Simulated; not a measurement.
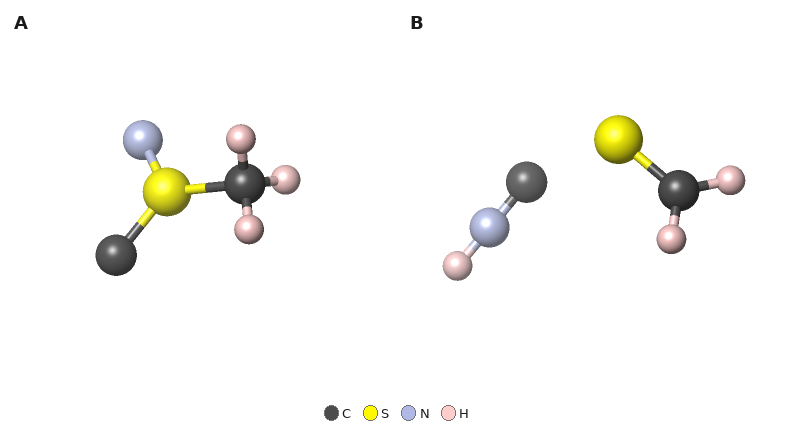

2 stationary structures of one formula. Geometries: PBE-D4/def2-SVP. Electronic energies: PBE-D4/def2-SVP, without zero-point energy. No frequency run is at hand to confirm each as a minimum. Each is one conformer, not always the lowest.

### Which structure is the most stable?

B is lowest (C1); A lies 127.7 kcal/mol above it.

Of two timed runs behind this (inputs of 7 atoms), the shorter took 18 s of wall time and the longer 44 s, on 2 threads of Arm Neoverse V2. The hosts were shared with other jobs. The program was a development build.
